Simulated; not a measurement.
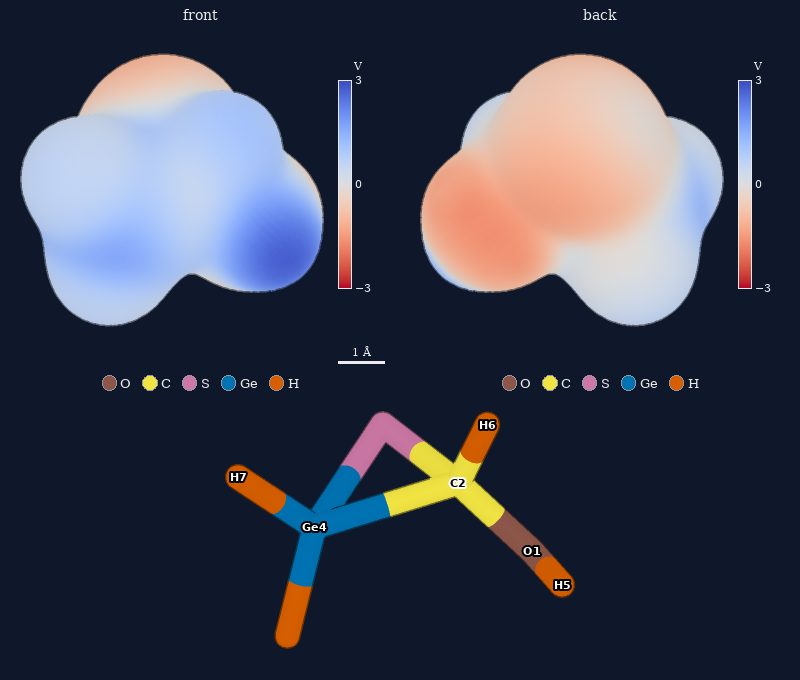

*CH$_{4}$GeOS. The electrostatic potential painted on the density surface at 0.002 e/bohr³, seen from the front and from behind; the colour scale runs from red (negative) to blue (positive). The bare structure is drawn below in the same view.*

The calculation used RKS PBE0-D4/def2-SVP.

```xyz
8

O    -0.8307    0.2783   -1.5171
C    -0.4637    0.5583   -0.2147
S    -1.4551   -0.3508    1.0311
Ge    0.7143   -0.6719    0.7551
H    -0.1915    0.7042   -2.1006
H    -0.3898    1.6325    0.0186
H     1.6141   -0.2295    1.9133
H     1.0946   -1.9784    0.0585
```

Q: Where is the surface potential most negative and most positive?

A: The most negative region (about −1.6 V) lies over O1, the most positive (about +2.6 V) over H5. O1 is a likely acceptor of a hydrogen bond.

Time and hardware: the PBE0-D4/def2-SVP relaxation behind this (8 atoms in its input) needed 15 s on 2 threads of Arm Neoverse V2, with a peak memory of 0.22 GiB. The host was shared with other jobs. The program was a development build.
